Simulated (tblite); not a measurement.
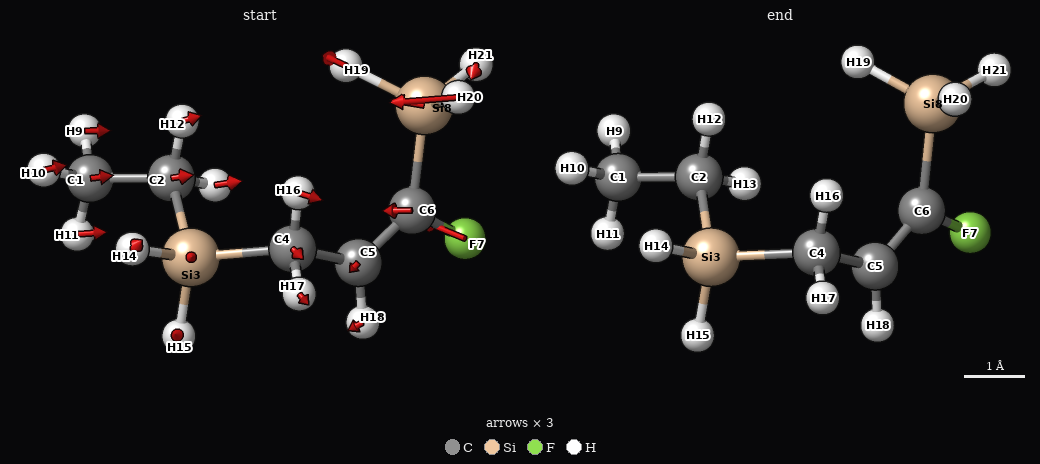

The structure of C5H13FSi2 before (left) and after (right) a relaxation, at one scale. The red arrows give the displacements, magnified 3 times.

The picture is a ball-and-stick view, seen at a tilt.

Theory: tblite, GFN2-xTB geometry optimisation, gas phase. 

Summarise the run.

H20 moves most after the best rigid fit: 0.40 Å. By element the largest moves are H 0.40 Å, F 0.34 Å, Si 0.20 Å, C 0.19 Å. Among the contacts that change: Si3–C4 1.870 → 1.917 Å, C6–Si8 1.846 → 1.891 Å, C4–C5 1.510 → 1.480 Å, Si8–H21 1.480 → 1.460 Å. Bond angles that change, for instance: C6–Si8–H21 111.1° → 107.0°, Si3–C4–C5 114.7° → 110.8°, C4–C5–C6 128.1° → 124.3°. The energy falls by 3.92 kcal/mol in 76 geometry steps.

The GFN2-xTB geometry optimisation behind this (21 atoms in its input) took 1.2 s (wall time) on one thread of Arm Neoverse N1, with a peak memory of 0.18 GiB. The host was shared with other jobs, which can slow a run.
